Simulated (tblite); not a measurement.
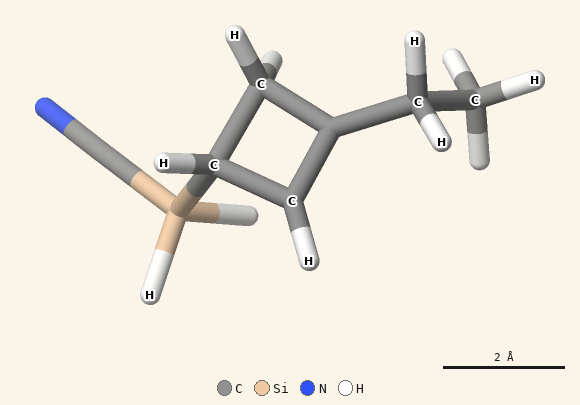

This is the input geometry for a relaxation of C7H11NSi. A stick model, seen at a tilt.

All numbers below come from GFN2-xTB geometry optimisation, gas phase in tblite 0.8.0.

```xyz
20

C     2.8724    0.4114    0.6429
C     2.2963   -0.3961   -0.5153
C     0.7527   -0.3309   -0.5294
C    -0.1451    0.4381   -1.2155
C    -1.3503   -0.2650   -0.5958
Si   -2.5298    0.8850    0.4135
C    -3.7468   -0.1313    1.4100
N    -4.4889   -0.7748    2.0299
C    -0.3299   -1.0698    0.2412
H     3.9522    0.3513    0.6605
H     2.4871    0.0471    1.6046
H     2.5784    1.4657    0.5561
H     2.6972   -0.0302   -1.4457
H     2.6108   -1.4482   -0.4058
H    -0.0405    1.2223   -1.9527
H    -1.9355   -0.8769   -1.2863
H    -3.2459    1.7975   -0.5160
H    -1.7274    1.7562    1.3198
H    -0.3793   -2.1469    0.0820
H    -0.3328   -0.8937    1.3293
```

### Where does the relaxation end?

The largest move after the best rigid fit is that of H15, 0.25 Å. Largest moves by element: H 0.25 Å, N 0.19 Å, C 0.17 Å, Si 0.15 Å. Near-neighbour distances that change, for instance: C2–C3 1.545 → 1.486 Å, C5–Si6 1.932 → 1.898 Å, C3–C4 1.367 → 1.333 Å, Si6–H17 1.486 → 1.464 Å. Among the angles between lasting bonds that change: H17–Si6–H18 106.3° → 112.7°, C7–Si6–H17 110.7° → 106.8°, C5–Si6–C7 110.6° → 107.0°. After 84 geometry steps the energy has fallen by 0.218 eV. The run took 0.71 s on 1 thread of Arm Neoverse V1, on a shared host.

Final geometry:

```xyz
20

C     2.7316    0.3887    0.7252
C     2.2342   -0.3395   -0.5265
C     0.7497   -0.3256   -0.5936
C    -0.1650    0.3270   -1.3110
C    -1.3390   -0.2835   -0.5924
Si   -2.3943    0.9484    0.3926
C    -3.5979   -0.0549    1.4111
N    -4.3364   -0.6688    2.0358
C    -0.2733   -1.0711    0.2246
H     3.8177    0.3663    0.7704
H     2.3388   -0.0839    1.6225
H     2.4072    1.4269    0.7122
H     2.6397    0.1442   -1.4181
H     2.5886   -1.3739   -0.5036
H    -0.1195    1.0419   -2.1130
H    -1.9579   -0.9268   -1.2234
H    -3.1931    1.8046   -0.4866
H    -1.5811    1.7136    1.3406
H    -0.2937   -2.1484    0.0641
H    -0.2614   -0.8744    1.2965
```

The end point in the same view:

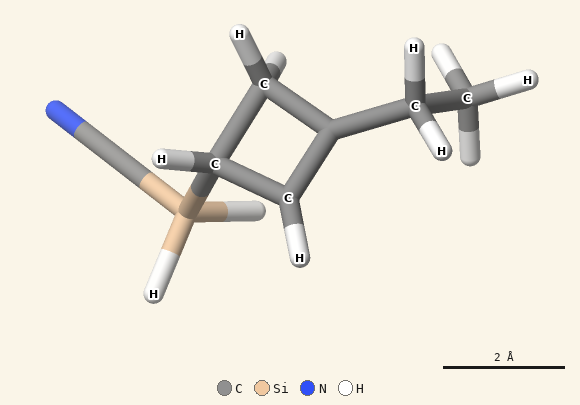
